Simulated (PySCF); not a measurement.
# C7H10Cl (doublet): what the fields show

The calculation's input:

```
{"job": {"kind": "epr", "basis": "pcH-1"}, "charge": 0, "multiplicity": 2}
Cl     2.105337    -2.131527    -1.251160
C      0.933737    -0.994272    -0.776166
C     -0.115932    -1.266970     0.274338
C     -1.397383    -0.540418    -0.152974
C     -1.168982     0.978331    -0.188861
C      0.264839     1.361376    -0.585940
C      1.262534     0.308463    -0.087377
C      0.725138    -0.358873     1.194977
H     -0.305598    -2.297344     0.573713
H     -1.686317    -0.905998    -1.139773
H     -2.209231    -0.768823     0.540209
H     -1.876033     1.439221    -0.879580
H     -1.381539     1.387842     0.799943
H      0.507646     2.338851    -0.165307
H      0.352843     1.431859    -1.671135
H      2.289801     0.670834    -0.108762
H      0.190164     0.273308     1.900157
H      1.500215    -0.919542     1.712041
```

Launched as:

```sh
OMP_NUM_THREADS=1 python probes_run.py task.json out
```

Geometry: GFN2-xTB.

Theory: PySCF 2.14.0, density-fitted response routines, UKS B3LYP, pcH-1 on C Cl H, non-relativistic, mean-field spin-orbit, GIAO.

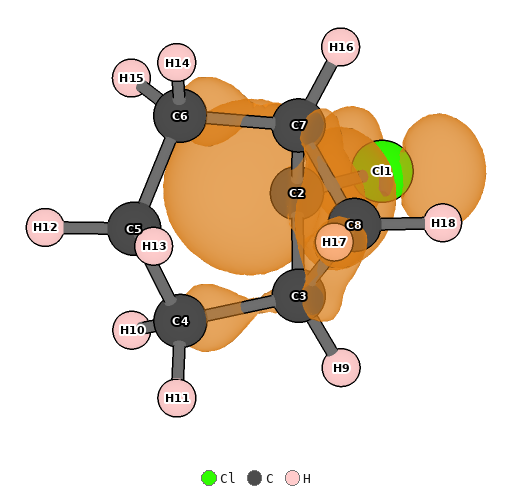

Figure 1. Isosurfaces of the spin density at +0.02 (orange) and −0.02 e/Å³ (purple), seen at a tilt.

Where is the unpaired spin?

Answer. The unpaired spin (1 electron) lies mostly on C2 (about 0.6) and Cl1 (about 0.2), in electrons by Hirshfeld's partition.

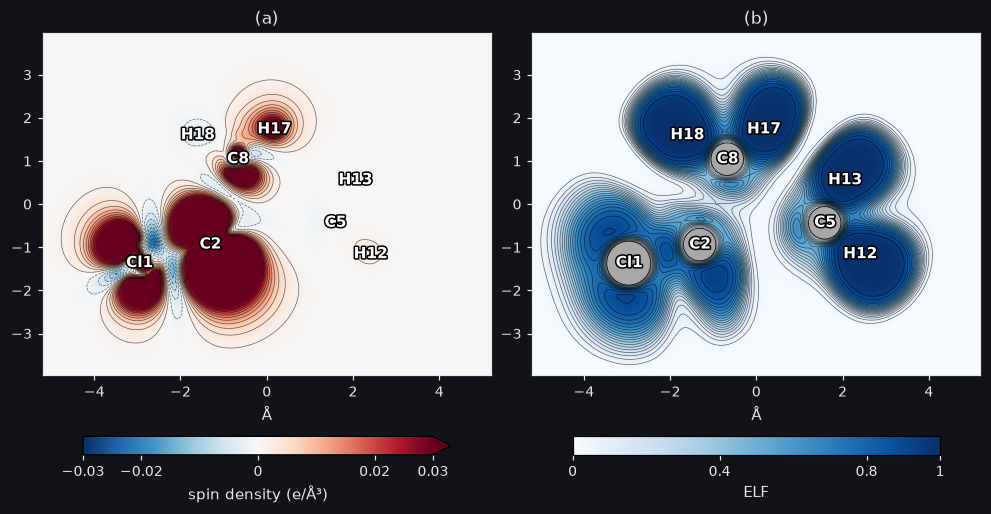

Figure 2. (a) spin density (α minus β); (b) ELF on the plane of atoms H12, C5 and H13. Grey discs cover the atomic cores in the ELF map.

What does the map show?

Answer.
- Atoms in the plane: Cl, C and H.
- C–Cl (1.70 Å): the ELF peaks at about 0.90 between the atoms, as expected for a covalent bond.
- C–H (1.09 Å): the ELF climbs to about 1 towards the hydrogen, as it does in any bond to H: an ordinary covalent bond to hydrogen.
- The ELF also peaks beside Cl1, away from the bonds: non-bonding electrons, paired or unpaired.

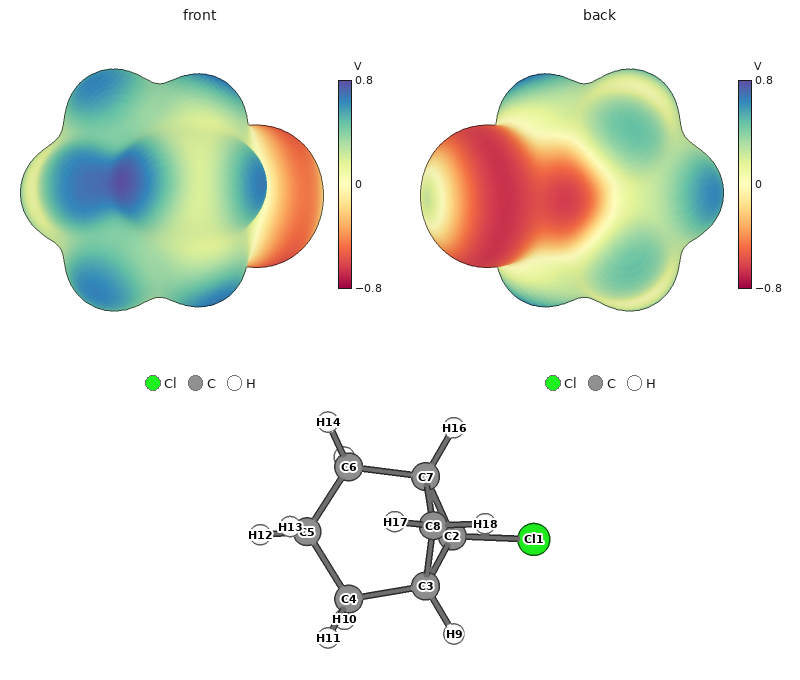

Figure 3. The electrostatic potential painted on the density surface at 0.002 e/bohr³, seen from the front and from behind; red is negative and blue positive. The bare structure is drawn below in the same view.

Which sites attract a positive test charge, and which a negative one?

Answer. A positive charge is drawn to the negative regions and a negative charge to the positive ones. The most negative region (about −0.7 V) lies over Cl1 and C2, the most positive (about +0.8 V) over H13 and H17. Cl1 shows a σ-hole: about +0.2 V at the tip opposite its bond, against about −0.5 V on its flanks.

Timing: the PySCF run behind this (18 atoms in its input) took 2 min of wall time on one thread of Arm Neoverse V1, with a peak memory of 0.97 GiB. The host was shared with other jobs.
